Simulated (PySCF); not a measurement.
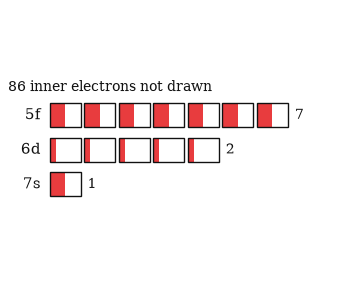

Fig. 1: The outer shells of the nominal configuration: a box for each of the 2l + 1 orbitals, shaded by the share of the shell that is filled, with the electron count at the right.

## Atomic calculation, with input and output: Cm

System: Cm, configuration 1s2 2s2 2p6 3s2 3p6 3d10 4s2 4p6 4d10 4f14 5s2 5p6 5d10 5f7 6s2 6p6 6d2 7s1, multiplicity 11.
Method: unrestricted MN15, ANO-RCC-VTZP, spin-free X2C-1e, Gaussian nucleus (PySCF).

The input:
```python
from pyscf import gto, scf, dft, mp, cc
import basis_set_exchange as bse
mol = gto.M(atom="Cm 0 0 0", charge=0, spin=10, symmetry="D2h",
            basis=gto.basis.parse(bse.get_basis("ANO-RCC-VTZP", elements=["Cm"], fmt="nwchem")),
            nucmod="G")
mf = dft.UKS(mol, xc="MN15").sfx2c1e()
mf.irrep_nelec = {'Ag': (14, 12), 'B1g': (4, 3), 'B2g': (3, 3), 'B3g': (3, 3), 'Au': (2, 1), 'B1u': (9, 7), 'B2u': (9, 7), 'B3u': (9, 7)}
mf.kernel()
```

The script is an equivalent of what the driver set up; the driver started from orbitals of its own, so the log can be shorter than this script's would be, and it computed the properties (radii, ⟨L²⟩, response) afterwards. It held the occupations shell by shell, which the script's counts by irreducible representation don't always enforce.

Output (extracts):
```
damping factor = 0
level_shift factor = 0
DIIS = <class 'pyscf.scf.diis.CDIIS'>
diis_start_cycle = 1
diis_space = 10
diis_damp = 0
SCF conv_tol = 1e-09
SCF conv_tol_grad = None
number electrons alpha = 53  beta = 43
XC functionals = MN15
    H. S. Yu, X. He, S. L. Li, and D. G. Truhlar.,  Chem. Sci. 7, 5032-5051 (2016)
    H. S. Yu, X. He, S. L. Li, and D. G. Truhlar.,  Chem. Sci. 7, 5032-5051 (2016)
cycle= 1 E= -31254.5109195324  delta_E= -0.0585  |g|= 0.22  |ddm|= 0.177
cycle= 2 E= -31254.5103754847  delta_E= 0.000544  |g|= 0.187  |ddm|= 0.0752
cycle= 3 E= -31254.5141536672  delta_E= -0.00378  |g|= 0.0426  |ddm|= 0.0574
cycle= 4 E= -31254.5144623167  delta_E= -0.000309  |g|= 0.00128  |ddm|= 0.0154
cycle= 5 E= -31254.5144645088  delta_E= -2.19e-06  |g|= 0.000623  |ddm|= 0.00303
cycle= 6 E= -31254.5144646735  delta_E= -1.65e-07  |g|= 6.24e-05  |ddm|= 0.000725
cycle= 7 E= -31254.5144646779  delta_E= -4.39e-09  |g|= 2.71e-06  |ddm|= 0.000165
cycle= 8 E= -31254.5144646779  delta_E= -4e-11  |g|= 3.91e-07  |ddm|= 1.09e-05
converged SCF energy = -31254.5144646779  <S^2> = 30.001433  2S+1 = 11.000261
```

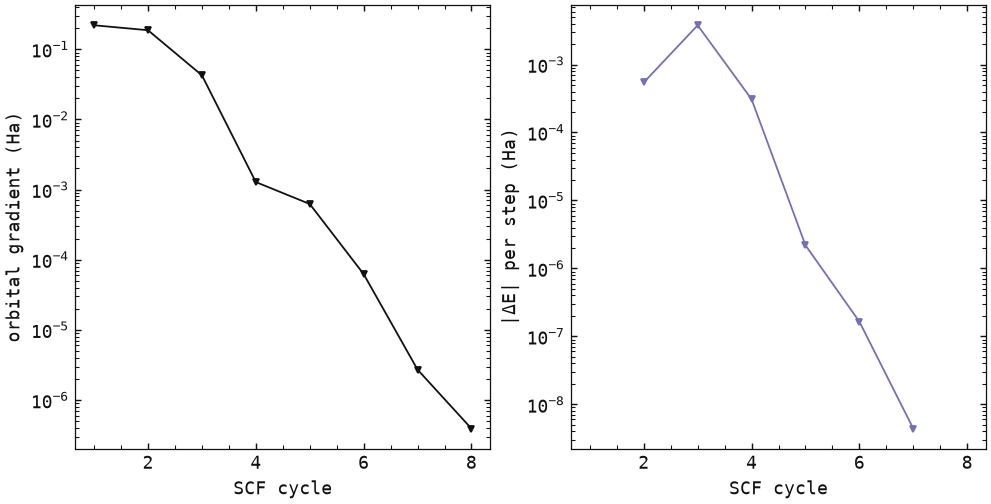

Fig. 2: Convergence: orbital gradient and change of the energy from step to step (the smallest changes aren't drawn) against the SCF cycle. The residual falls at every step. It goes from 0.22 to 3.9×10⁻⁷ in 8 steps.

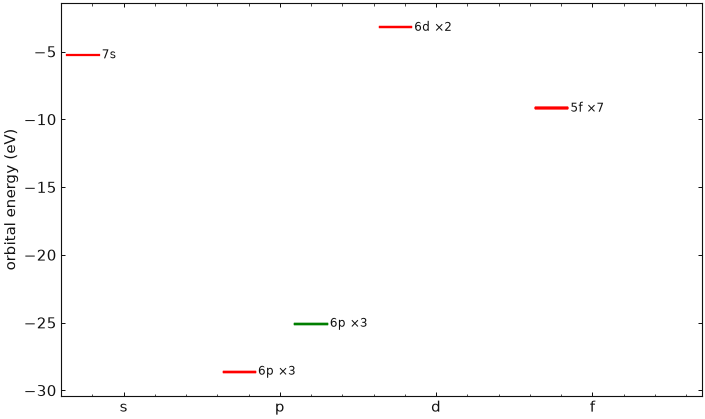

Fig. 3: Orbital energies of the mean field, from the top down to −28.6 eV, by angular momentum, α spin at the left of each column and β at the right; ×n counts the orbitals under one label. The highest filled orbital is 6d α at −3.20 eV, the lowest empty one s β at −0.574 eV.

Key numbers:

| quantity | value |
| --- | --- |
| outcome | converged |
| total energy | −31254.5145 hartree |
| ⟨S²⟩ | 30.001 |
| ⟨L²⟩ | 12.03 |
| SCF iterations | 8 |
| hardware | 1 CPU thread, shared host |
| CPU time | 14 s (integrals apart) |

Notes:

This is not the ground configuration of the species.
